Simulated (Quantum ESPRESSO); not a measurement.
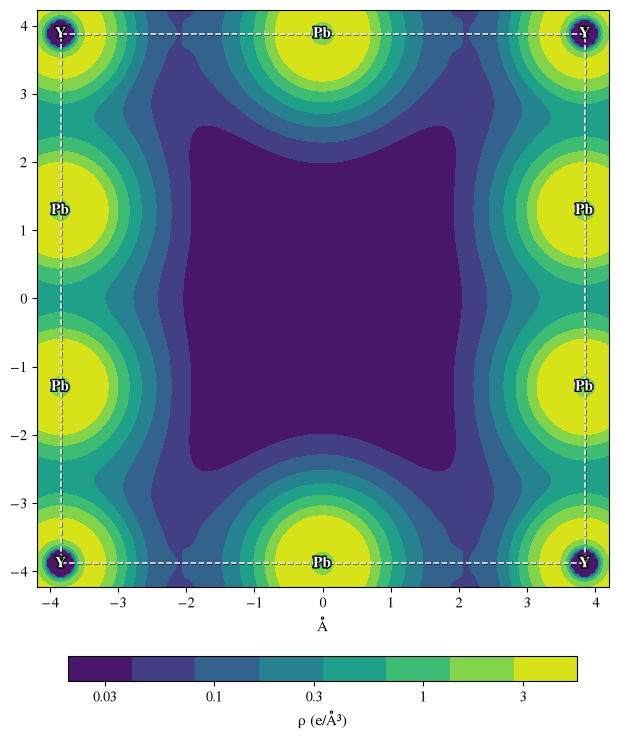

*YPb3. Valence pseudo-density on the (110) plane of the conventional cell.*

Space group P6/mmm; a generated structure, not necessarily the stable one; computed pressure about 36 GPa in this cell.

All numbers below come from Quantum ESPRESSO, Kohn-Sham DFT of a periodic cell, PBE, SSSP 1.3 efficiency PBE.

In a pseudopotential calculation such maps are meaningful between the atoms, not at the nuclei.

```
Y Pb
1.0
     4.48343    0.00000    0.00000
    -2.24171    3.88276    0.00000
     0.00000    0.00000    7.68203
Y Pb
1 3
Direct
  0.00000 0.00000 0.00000
  0.00000 0.00000 0.50000
  0.33333 0.66667 0.00000
  0.66667 0.33333 0.00000
```

**What do the fields say about this system?**

- The plane passes through Y and Pb nuclei.
- Pb–Pb (2.59 Å): ρ at the midpoint is about 0.54 e/Å³.
- Y–Pb (2.59 Å): ρ at the midpoint is about 0.46 e/Å³.
- Between the atoms the lowest density in this plane is 0.02 e/Å³.

The PBE single point behind this (4 atoms in its input) needed 3.2 min of wall time on one thread of Intel Xeon Platinum 8488C (Sapphire Rapids). The host was shared, so the time is rough. The version of Quantum ESPRESSO was 7.5.
